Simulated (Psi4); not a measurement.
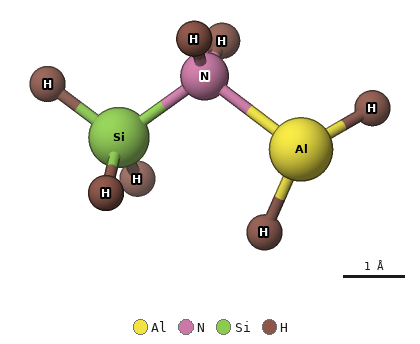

**Figure 1.** The structure (ball-and-stick view, seen on its broad side). Sticks mark near contacts. Bond lengths as drawn: Al–H 1.60 to 1.61 Å, Al–N 2.07 Å, H–N 1.02 Å, H–Si 1.48 to 1.49 Å and N–Si 1.79 Å.

Run report: AlSiNH₇, single-point calculation

System: AlSiNH₇, multiplicity 2.
Method: TPSSh/def2-SVP, UKS, dispersion D3(BJ) (Psi4 1.11).

**Input (calc.in)**
```
memory 1.6 GB

molecule {
  0 2
  Al    -0.900100     1.211100    -0.740800
  N     -0.028300     0.143500     0.802700
  Si     0.876200    -1.248700     0.128600
  H     -0.721100     0.091900    -1.882400
  H     -2.377200     1.435300    -0.165100
  H      0.566700     0.786500     1.316700
  H     -0.768500    -0.144800     1.435900
  H      1.651500    -1.882900     1.228300
  H      1.794800    -0.716800    -0.896700
  H     -0.122500    -2.197400    -0.400100
  symmetry c1
}

set {
  reference uks
}

e_tot, wfn = energy("tpssh-d3bj/def2-SVP", return_wfn=True)
```

Run on 1 thread of Intel Xeon @ 2.50GHz (Skylake/Cascade Lake), 176 GiB of memory available, shared host.

Launched with:
```bash
psi4 calc.in calc.out -n 1
```

**Log**
```
Psi4 1.11 release

   => Loading Basis Set <=

    Name: DEF2-SVP
    Role: ORBITAL
    Keyword: BASIS

   => TPSSH-D3(BJ): Empirical Dispersion <=

        s6 =       1.000000
        s8 =       2.238200
        a1 =       0.452900
        a2 =       4.655000

         ---------------------------------------------------------
                                   SCF
                              UKS Reference
                        1 Threads,   1525 MiB Core
         ---------------------------------------------------------

  ==> Geometry <==

    Molecular point group: c1
    Full point group: C1

    Geometry (in Angstrom), charge = 0, multiplicity = 2:

       Center              X                  Y                   Z               Mass
    ------------   -----------------  -----------------  -----------------  -----------------
         AL          -0.898191181563     1.249207234047    -0.681493756155    26.981538530000
         N           -0.026391181563     0.181607234047     0.862006243845    14.003074004430
         SI           0.878108818437    -1.210592765953     0.187906243845    27.976926534650
         H           -0.719191181563     0.130007234047    -1.823093756155     1.007825032230
         H           -2.375291181563     1.473407234047    -0.105793756155     1.007825032230
         H            0.568608818437     0.824607234047     1.376006243845     1.007825032230
         H           -0.766591181563    -0.106692765953     1.495206243845     1.007825032230
         H            1.653408818437    -1.844792765953     1.287606243845     1.007825032230
         H            1.796708818437    -0.678692765953    -0.837393756155     1.007825032230
         H           -0.120591181563    -2.159292765953    -0.340793756155     1.007825032230

  Running in c1 symmetry.

  Rotational constants: A =      0.57391  B =      0.10413  C =      0.09379 [cm^-1]
  Rotational constants: A =  17205.24437  B =   3121.72134  C =   2811.72744 [MHz]
  Nuclear repulsion =  145.620313380379230

  Charge       = 0
  Multiplicity = 2
  Electrons    = 41
  Nalpha       = 21
  Nbeta        = 20

  ==> Algorithm <==

  SCF Algorithm Type is DF.
  DIIS enabled.
  MOM disabled.
  Fractional occupation disabled.
  Guess Type is SAD.
  Energy threshold   = 1.00e-06
  Density threshold  = 1.00e-06
  Integral threshold = 1.00e-12

  ==> Primary Basis <==

  Basis Set: DEF2-SVP
    Blend: DEF2-SVP
    Number of shells: 43
    Number of basis functions: 85
    Number of Cartesian functions: 88
    Spherical Harmonics?: true
    Max angular momentum: 2

  ==> DFT Potential <==

   => LibXC <=

    Version 7.1.2

   => Composite Functional: TPSSH-D3BJ2B <=

    TPSSh-d3bj2b Hyb-GGA Exchange-Correlation Functional

    Deriv               =              1
    GGA                 =           TRUE
    Meta                =           TRUE

    Exchange Hybrid     =           TRUE
    MP2 Hybrid          =          FALSE

   => Exchange Functionals <=

    0.9000   Tao, Perdew, Staroverov & Scuseria

   => Exact (HF) Exchange <=

    0.1000               HF

   => Correlation Functionals <=

    1.0000   Tao, Perdew, Staroverov & Scuseria

   => LibXC Density Thresholds  <==

    XC_HYB_MGGA_XC_TPSSH:  1.00E-15

   => Molecular Quadrature <=

    Radial Scheme          =       TREUTLER
    Pruning Scheme         =           NONE
    Nuclear Scheme         =       TREUTLER

    Blocking Scheme        =         OCTREE
    BS radius alpha        =              1
    Pruning alpha          =              1
    Radial Points          =             75
    Spherical Points       =            302
    Total Points           =         215998
    Total Blocks           =           1649
    Max Points             =            256
    Max Functions          =             83
    Weights Tolerance      =       1.00E-15

   => Loading Basis Set <=

    Name: (DEF2-SVP AUX)
    Role: JKFIT
    Keyword: DF_BASIS_SCF

  ==> Integral Setup <==

  DFHelper Memory: AOs need 0.027 GiB; user supplied 0.027 GiB.
  SCF_SUBTYPE=INCORE selected. In-core MEM_DF algorithm will be used.
  Using in-core AOs.

  ==> MemDFJK: Density-Fitted J/K Matrices <==

    J tasked:                   Yes
    K tasked:                   Yes
    wK tasked:                   No
    Memory [MiB]:                27
    Algorithm:                 Core
    Schwarz Cutoff:           1E-12
    Mask sparsity (%):       1.9377
    Fitting Condition:        1E-10

   => Auxiliary Basis Set <=

  Basis Set: (DEF2-SVP AUX)
    Blend: DEF2-UNIVERSAL-JKFIT
    Number of shells: 143
    Number of basis functions: 459
    Number of Cartesian functions: 543
    Spherical Harmonics?: true
    Max angular momentum: 4

  Cached 50.0% of DFT collocation blocks in 0.552 [GiB].

  Minimum eigenvalue in the overlap matrix is 9.8772808794E-03.
  Reciprocal condition number of the overlap matrix is 1.7672166873E-03.
    Using symmetric orthogonalization.

  ==> Pre-Iterations <==

  SCF Guess: Superposition of Atomic Densities via on-the-fly atomic UHF (no occupation information).

   -------------------------
    Irrep   Nso     Nmo
   -------------------------
     A         85      85
   -------------------------
    Total      85      85
   -------------------------

  ==> Iterations <==

                           Total Energy        Delta E     RMS |[F,P]|

   @DF-UKS iter SAD:  -590.17342618566261   -5.90173e+02   0.00000e+00
   @DF-UKS iter   1:  -590.49241189885049   -3.18986e-01   7.82453e-03 ADIIS/DIIS
   @DF-UKS iter   2:  -590.23495181925421    2.57460e-01   1.13373e-02 ADIIS/DIIS
   @DF-UKS iter   3:  -590.69643901273275   -4.61487e-01   8.87479e-04 ADIIS/DIIS
   @DF-UKS iter   4:  -590.70031631708241   -3.87730e-03   1.79103e-04 ADIIS/DIIS
   @DF-UKS iter   5:  -590.70049752989928   -1.81213e-04   4.21658e-05 DIIS
   @DF-UKS iter   6:  -590.70050644954688   -8.91965e-06   5.96620e-06 DIIS
   @DF-UKS iter   7:  -590.70050667757994   -2.28033e-07   1.35354e-06 DIIS
   @DF-UKS iter   8:  -590.70050669021327   -1.26333e-08   4.38340e-07 DIIS
  Energy and wave function converged.

  ==> Post-Iterations <==

   Electrons on quadrature grid:
      Nalpha   =   20.9999819808 ; deviation = -1.802e-05
      Nbeta    =   19.9999817029 ; deviation = -1.830e-05
      Ntotal   =   40.9999636837 ; deviation = -3.632e-05

   @Spin Contamination Metric:   9.280087976E-04
   @S^2 Expected:                7.500000000E-01
   @S^2 Observed:                7.509280088E-01
   @S   Expected:                5.000000000E-01
   @S   Observed:                5.000000000E-01

    Orbital Energies [Eh]
    ---------------------

    Alpha Occupied:

       1A    -66.023875     2A    -55.863098     3A    -14.322109
       4A     -5.264396     5A     -4.039088     6A     -3.617532
       7A     -3.614532     8A     -3.614201     9A     -2.587885
      10A     -2.586120    11A     -2.581906    12A     -0.898174
      13A     -0.564968    14A     -0.536732    15A     -0.453163
      16A     -0.414434    17A     -0.366555    18A     -0.354560
      19A     -0.312768    20A     -0.260368    21A     -0.142251

    Alpha Virtual:

      22A     -0.027456    23A      0.030086    24A      0.037684
      25A      0.052425    26A      0.056432    27A      0.065811
      28A      0.079421    29A      0.092392    30A      0.125704
      31A      0.132878    32A      0.234711    33A      0.293802
      34A      0.299737    35A      0.307911    36A      0.321291
      37A      0.333607    38A      0.344776    39A      0.375981
      40A      0.424924    41A      0.430303    42A      0.482922
      43A      0.501203    44A      0.520208    45A      0.533671
      46A      0.540427    47A      0.571505    48A      0.605431
      49A      0.640798    50A      0.653857    51A      0.802344
      52A      0.824678    53A      0.839042    54A      0.891483
      55A      0.912490    56A      0.927378    57A      0.937571
      58A      0.961811    59A      1.189068    60A      1.262077
      61A      1.377521    62A      1.430199    63A      1.523528
      64A      1.557944    65A      1.574884    66A      1.630492
      67A      1.669467    68A      1.703943    69A      1.717234
      70A      1.754156    71A      1.792467    72A      1.834822
      73A      1.969328    74A      1.996817    75A      2.030680
      76A      2.051618    77A      2.134484    78A      2.214369
      79A      2.218701    80A      2.229294    81A      2.525322
      82A      2.566608    83A      2.696507    84A      3.028715
      85A      3.326271

    Beta Occupied:

       1A    -66.023856     2A    -55.860853     3A    -14.321652
       4A     -5.264371     5A     -4.035892     6A     -3.617503
       7A     -3.614513     8A     -3.614142     9A     -2.585453
      10A     -2.580046    11A     -2.579772    12A     -0.897188
      13A     -0.564487    14A     -0.535314    15A     -0.450786
      16A     -0.410665    17A     -0.366237    18A     -0.352046
      19A     -0.303981    20A     -0.252485

    Beta Virtual:

      21A     -0.068588    22A     -0.022949    23A      0.035193
      24A      0.040017    25A      0.055573    26A      0.068729
      27A      0.073263    28A      0.080668    29A      0.104021
      30A      0.136917    31A      0.139220    32A      0.236469
      33A      0.297318    34A      0.302315    35A      0.310521
      36A      0.335635    37A      0.341232    38A      0.351946
      39A      0.384325    40A      0.428974    41A      0.450938
      42A      0.494930    43A      0.510083    44A      0.522737
      45A      0.544230    46A      0.552373    47A      0.582430
      48A      0.609420    49A      0.647616    50A      0.658018
      51A      0.804492    52A      0.838991    53A      0.847144
      54A      0.898472    55A      0.920020    56A      0.929950
      57A      0.941393    58A      0.965512    59A      1.192346
      60A      1.263899    61A      1.378190    62A      1.432318
      63A      1.536816    64A      1.563462    65A      1.581563
      66A      1.642725    67A      1.672246    68A      1.714028
      69A      1.724564    70A      1.756058    71A      1.794680
      72A      1.843632    73A      1.971820    74A      2.001341
      75A      2.039371    76A      2.054229    77A      2.137501
      78A      2.215519    79A      2.223721    80A      2.240280
      81A      2.526947    82A      2.568241    83A      2.697518
      84A      3.030085    85A      3.327526

    Final Occupation by Irrep:
              A
    DOCC [    20 ]
    SOCC [     1 ]
    NA   [    21 ]
    NB   [    20 ]

  @DF-UKS Final Energy:  -590.70050669021327

   => Energetics <=

    Nuclear Repulsion Energy =            145.6203133803792298
    One-Electron Energy =               -1105.7075092321167631
    Two-Electron Energy =                 413.7685260765255180
    DFT Exchange-Correlation Energy =     -44.3731758404182770
    Empirical Dispersion Energy =          -0.0086610745829972
    VV10 Nonlocal Energy =                  0.0000000000000000
    Total Energy =                       -590.7005066902132739

  UHF NO Occupations:
  HONO-2 :   19  A 1.9999380
  HONO-1 :   20  A 1.9996544
  HONO-0 :   21  A 1.0000000
  LUNO+0 :   22  A 0.0003456
  LUNO+1 :   23  A 0.0000620
  LUNO+2 :   24  A 0.0000495
  LUNO+3 :   25  A 0.0000026

Computation Completed

Properties will be evaluated at   0.000000,   0.000000,   0.000000 [a0]

Properties computed using the SCF density matrix

 Multipole Moments:

 ------------------------------------------------------------------------------------
     Multipole            Electronic (a.u.)      Nuclear  (a.u.)        Total (a.u.)
 ------------------------------------------------------------------------------------

 L = 1.  Multiply by 2.5417464519 to convert [e a0] to [Debye]
 Dipole X            :          0.0437660            0.8869648            0.9307308
 Dipole Y            :          2.4891153           -3.3992458           -0.9101305
 Dipole Z            :         -0.1179413            1.6196011            1.5016598
 Magnitude           :                                                    1.9873549

 ------------------------------------------------------------------------------------

	total time  =         35 seconds =       0.58 minutes

    Psi4 run time: 0:00:35.53
```

**Summary**

| quantity | value |
| --- | --- |
| outcome | converged |
| total energy | −590.700507 hartree |
| dispersion energy | −0.008661 hartree |
| basis functions | 85 |
| ⟨S²⟩ | 0.751 |
| dipole moment | 5.05 D |
| wall time | 38 s |
| peak memory | 0.81 GiB |
